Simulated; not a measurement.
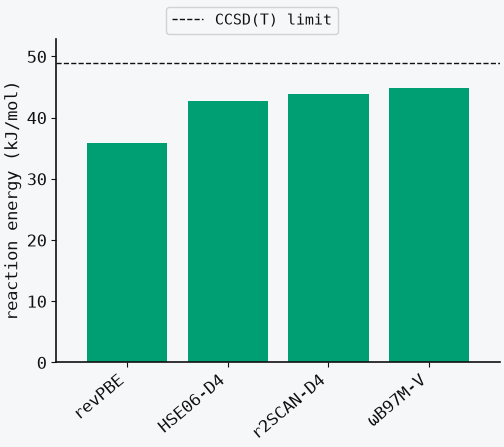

Electronic reaction energy of C₃H₁₀Sn (C[CH](C)[SnH3]) + ZnNH₃ ([NH2][ZnH]) → CH₅NZn (C[NH][ZnH]) + C₂H₈Sn (C[CH2][SnH3]) (SMILES in brackets) at several levels (functionals in def2-TZVPP unless a basis is named), isolated molecules at PBE0-D4 triple-zeta geometries, minima by their frequencies, no zero-point or thermal terms. The line is frozen-core CCSD(T) at the basis limit (MP2 extrapolated from triple and quadruple zeta, plus CCSD(T) less MP2 in a smaller set). Choice of cores on heavy atoms: Zn/Cu 3s3p. No dispersion term is added to revPBE. Core potentials past Kr.

Q: What do zero-point energy and temperature add?

A: Zero-point change 1.9 kJ/mol; at 298.15 K and 1 bar the CCSD(T) limit plus thermal terms gives an enthalpy of reaction of 50.7 and a free energy of 46.0 kJ/mol (harmonic PBE0-D4 modes, ideal gas).

Q: What range do the values span, the line included?

A: From 35.9 kJ/mol (revPBE) to 48.9 kJ/mol (CCSD(T) limit).

Note: no scalar relativity up to krypton; outer-core shells are correlated without core-valence functions, which makes the correlated values less sure; spin-orbit coupling is left out, and with Sn it can shift these values.
